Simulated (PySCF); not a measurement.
```xyz
21

C     4.3979    0.1319    0.0900
C     2.9091    0.0922    0.0871
P     1.9699    1.2996   -0.5969
C     0.2903    0.6610   -0.2552
C    -0.0810    0.1646    0.9907
C    -1.3666   -0.2893    1.2064
C    -2.3184   -0.2535    0.1924
C    -3.7146   -0.7329    0.4482
C    -1.9501    0.2608   -1.0439
C    -0.6662    0.7223   -1.2637
H     4.8058   -0.7269   -0.4464
H     4.7671    1.0430   -0.3758
H     4.7756    0.0828    1.1130
H     2.4596   -0.7816    0.5441
H     0.6402    0.1442    1.7960
H    -1.6419   -0.6754    2.1782
H    -4.2477   -0.0158    1.0733
H    -4.2642   -0.8498   -0.4825
H    -3.7030   -1.6866    0.9725
H    -2.6768    0.3013   -1.8434
H    -0.3938    1.1252   -2.2296
```

Geometry: GFN2-xTB.

Level of theory: PBE0/pcSseg-1, SCF density, gas phase, non-relativistic (PySCF 2.14.0).

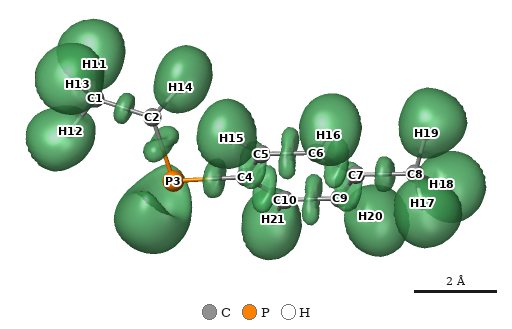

C$_{9}$H$_{11}$P (SMILES C/C=P/c1ccc(C)cc1). Isosurface of the ELF at 0.85 (green), seen at an oblique angle. Only the valence region is drawn (cores and ρ < 0.01 e/Å³ removed).

What do the ELF domains correspond to?

Answer. The surface consists of eight regions between bonded C–C atoms (shared pairs), two regions between bonded C–P atoms (shared pairs), eleven regions around hydrogen nuclei and one lobe on P, pointing away from the bonds (lone pairs). Along the contacts the grid gives the following. C–C (1.38 Å): the ELF peaks at about 0.95 between the atoms: localised, covalent bonding. C–P (1.68 Å): the ELF peaks at about 0.90 between the atoms: localised, covalent bonding.

Cost: the PBE0/pcSseg-1 NMR shielding run behind this (21 atoms in its input) took 48 s of wall time on one thread of Intel Xeon 6975P-C, with a peak memory of 1 GiB. The host was shared with other jobs.
